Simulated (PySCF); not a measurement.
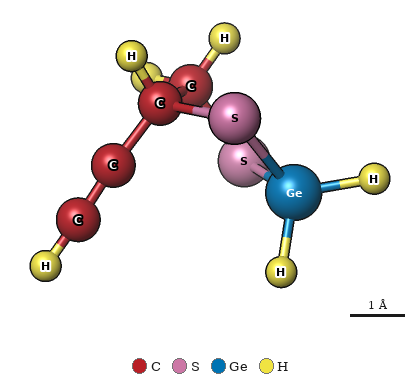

*The input geometry (ball-and-stick view, seen at a tilt). Sticks mark near contacts.*

Bond lengths as drawn: C–C 1.20 to 1.52 Å, C–H 1.05 to 1.09 Å, C–S 1.84 to 1.86 Å, Ge–H 1.52 Å and Ge–S 2.22 Å.

## Run report: C$_{4}$H$_{6}$GeS$_{2}$, NMR shielding calculation

C$_{4}$H$_{6}$GeS$_{2}$, computed with GIAO PBE0/pcSseg-0 NMR shielding, non-relativistic, gas phase (PySCF 2.14.0).

The geometry comes from this level: GFN2-xTB. It belongs to a series of runs on one base structure; here: PBE0/pcSseg-0; guess vsap. Figures and captions count atoms from 1; the log counts them from 0 in places.

### Input
```
{"job": {"kind": "nmr", "xc": "PBE0", "basis": "pcSseg-0", "pop": false, "scf": {"guess": "vsap"}}, "charge": 0, "multiplicity": 1}
C      2.249661    -1.175535     0.042773
C      1.512829    -0.300559    -0.312049
C      0.543758     0.689450    -0.707996
C     -0.048008     1.424966     0.483987
S     -0.913245     0.306301     1.654991
Ge    -1.770860    -1.007236     0.083105
S     -0.802308    -0.119009    -1.700427
H      2.929732    -1.916726     0.340536
H      0.992272     1.412033    -1.396478
H      0.745568     1.893704     1.066417
H     -0.754065     2.185583     0.150513
H     -3.281965    -0.929458    -0.050040
H     -1.407757    -2.463029     0.326940
```

The first line tells a small driver script what to run in PySCF; the rest is the geometry in Å.

Launched with:
```bash
OMP_NUM_THREADS=1 python <driver script> task.json out
```

### Output
```
final grid: 113600 points
cycle   1  E = -3019.0183186993  dE =  4.560e+00  |g| = 3.725e+00  |ddm| = 1.757e+01
cycle   2  E = -2982.7666058738  dE =  3.625e+01  |g| = 9.894e+00  |ddm| = 3.240e+01
cycle   3  E = -3023.1835995363  dE = -4.042e+01  |g| = 2.523e+00  |ddm| = 2.465e+01
cycle   4  E = -3024.6274125039  dE = -1.444e+00  |g| = 1.093e+00  |ddm| = 4.009e+00
cycle   5  E = -3024.8603173186  dE = -2.329e-01  |g| = 7.134e-01  |ddm| = 2.398e+00
cycle   6  E = -3024.9843528345  dE = -1.240e-01  |g| = 2.270e-01  |ddm| = 7.873e-01
cycle   7  E = -3024.9977105923  dE = -1.336e-02  |g| = 5.366e-02  |ddm| = 4.293e-01
cycle   8  E = -3024.9983898367  dE = -6.792e-04  |g| = 2.088e-02  |ddm| = 1.266e-01
cycle   9  E = -3024.9985322178  dE = -1.424e-04  |g| = 2.404e-03  |ddm| = 4.698e-02
cycle  10  E = -3024.9985338313  dE = -1.613e-06  |g| = 1.082e-03  |ddm| = 7.202e-03
cycle  11  E = -3024.9985341430  dE = -3.117e-07  |g| = 2.265e-04  |ddm| = 1.803e-03
cycle  12  E = -3024.9985341572  dE = -1.424e-08  |g| = 5.075e-05  |ddm| = 4.844e-04
cycle  13  E = -3024.9985341580  dE = -7.653e-10  |g| = 1.353e-05  |ddm| = 1.032e-04
converged SCF energy = -3024.9985341580

GIAO shielding tensors (ppm)
atom      isotropic    diamagn.    paramagn.     s11        s22        s33       span
  0 C      105.212     269.417    -164.205     34.366     53.236    228.035    193.669
  1 C      108.833     279.660    -170.827      3.027     20.135    303.337    300.310
  2 C      151.080     245.722     -94.641    118.677    164.056    170.508     51.832
  3 C      147.945     247.704     -99.759    113.301    152.569    177.967     64.667
  4 S      693.155    1053.564    -360.410    494.951    659.355    925.158    430.206
  5 Ge    1524.397    2746.455   -1222.057   1359.415   1501.970   1711.807    352.392
  6 S      573.674    1054.051    -480.377    360.799    445.582    914.639    553.840
  7 H       31.062      29.610       1.452     26.221     26.502     40.462     14.241
  8 H       29.218      29.997      -0.778     24.658     25.210     37.787     13.129
  9 H       30.126      30.042       0.083     23.101     27.936     39.340     16.239
 10 H       31.048      31.099      -0.051     24.186     28.224     40.734     16.548
 11 H       27.334      27.930      -0.597     20.016     21.390     40.595     20.578
 12 H       27.174      27.897      -0.723     20.613     21.042     39.866     19.253
```

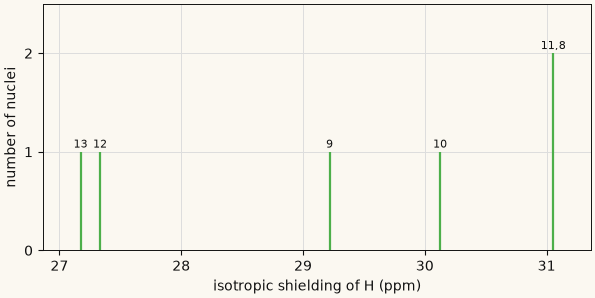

*Isotropic shieldings of the hydrogen nuclei in this fixed geometry, labelled by atom number; shielding grows to the right, so chemical shift grows to the left.*

The least shielded is H13 (27.2 ppm), the most shielded H8 (31.1 ppm).

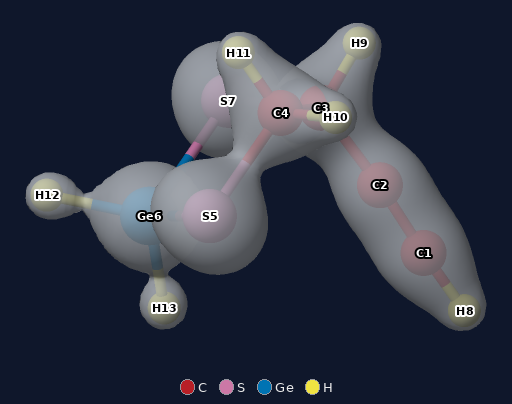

*Isosurface of the total electron density at 0.8 e/Å³ (grey), seen at an oblique angle.*

At this value the surface falls into two separate pieces. It is pinched off along the Ge–S (2.22 Å) contacts. On the grid the lowest density along these lines, outside the cores, is 2.7 e/Å³ (C–C, 1.20 Å), 0.94 e/Å³ (C–S, 1.84 Å), 0.56 e/Å³ (Ge–S, 2.22 Å) and 1.9 e/Å³ (C–H, 1.05 Å).

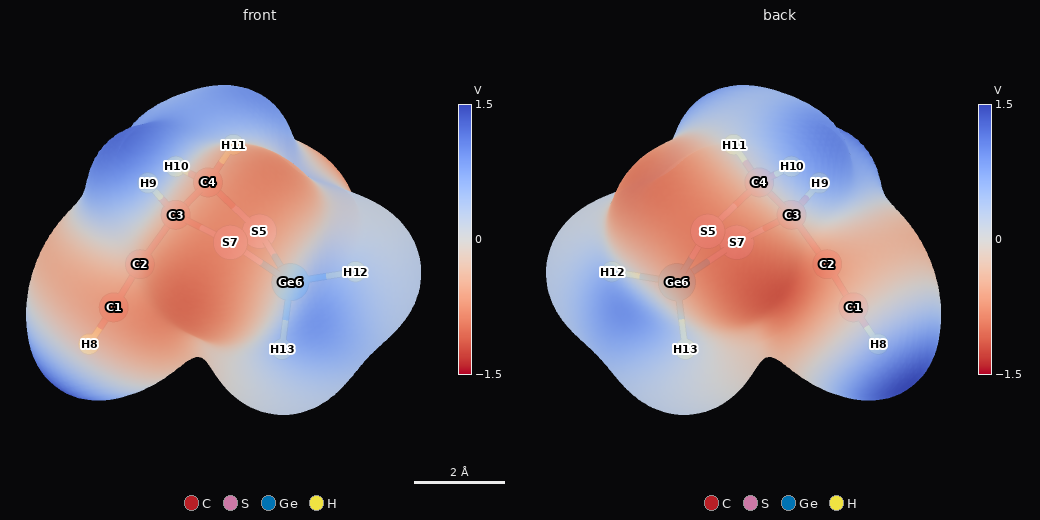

*The molecular electrostatic potential painted on the density surface at 0.001 e/bohr³, seen face on and from behind; red is negative and blue positive.*

A positive charge is drawn to the negative regions and a negative charge to the positive ones.

### Summary

- outcome: converged
- total energy: −3024.998534 hartree
- HOMO: −7.18 eV
- LUMO: −0.51 eV
- dipole moment: 0.69 D
- isotropic shielding, C: 105.2 to 151.1 ppm
- isotropic shielding, S: 573.7 to 693.2 ppm
- isotropic shielding, Ge: 1524.4 ppm
- isotropic shielding, H: 27.2 to 31.1 ppm
- hardware: 1 CPU thread, shared host
- wall time: 22 s
- peak memory: 0.72 GiB

Settings chosen away from the usual ones: PBE0/pcSseg-0; guess vsap. Spin–orbit coupling is left out, which matters for the heavy atoms.

Hardware: one thread of Intel Xeon Platinum 8375C. The machine was shared with other jobs.
